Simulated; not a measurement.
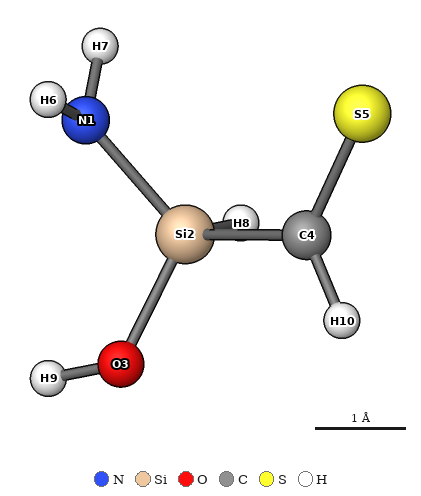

The structure (ball-and-stick view, seen at a tilt; atoms are numbered from 1 in the order of the input).

## Single-point calculation of CH₅NOSSi

- system: CH₅NOSSi, SMILES N[SiH](O)C=S
- method: RKS wB97M-V-d4/aug-cc-pVTZ

The geometry comes from this level: PBE0-D4/def2-TZVP.

**Input file**
```yaml
crystal:
  periodic: [false, false, false]
  atoms:
    - {symbol: N, position_ang: [-1.415071, -0.329289, 0.525905]}
    - {symbol: Si, position_ang: [0.181115, -0.448860, -0.058671]}
    - {symbol: O, position_ang: [1.254255, -0.710128, 1.159094]}
    - {symbol: C, position_ang: [0.868266, 1.105825, -0.868587]}
    - {symbol: S, position_ang: [-0.066209, 2.110134, -1.715688]}
    - {symbol: H, position_ang: [-1.695075, 0.458164, 1.089953]}
    - {symbol: H, position_ang: [-2.170249, -0.626602, -0.070796]}
    - {symbol: H, position_ang: [0.161319, -1.541322, -1.066605]}
    - {symbol: H, position_ang: [1.027905, -1.394552, 1.791088]}
    - {symbol: H, position_ang: [1.936844, 1.325328, -0.782591]}
basis:
  gaussian: {orbitals: aug-cc-pVTZ}
hamiltonian: {xc: {name: wB97M-V}, dispersion: d4}
accuracy: high
```

Machine: 4 threads of Arm Neoverse V1, 23 GiB of memory available, shared host.

Launched with:
```bash
dft run in.yaml --threads 4 --pin off --events-out ev --progress --plain --max-ram 10444MiB
```

**What the program printed**
```
Error: invalid value for `hamiltonian.dispersion`: no damping is tabulated for this functional; type it, or the functional that lends it
```

**Outcome**

| quantity | value |
| --- | --- |
| outcome | refused by the program |

This input holds a deliberate fault: damping. The program refused the input: “invalid value for `hamiltonian.dispersion`: no damping is tabulated for this functional; type it, or the functional that lends it”

Time and hardware: the run behind this (10 atoms in its input) lasted 0.05 s of wall time on 4 threads of Arm Neoverse V1. The machine was shared with other jobs. The program was a development build.
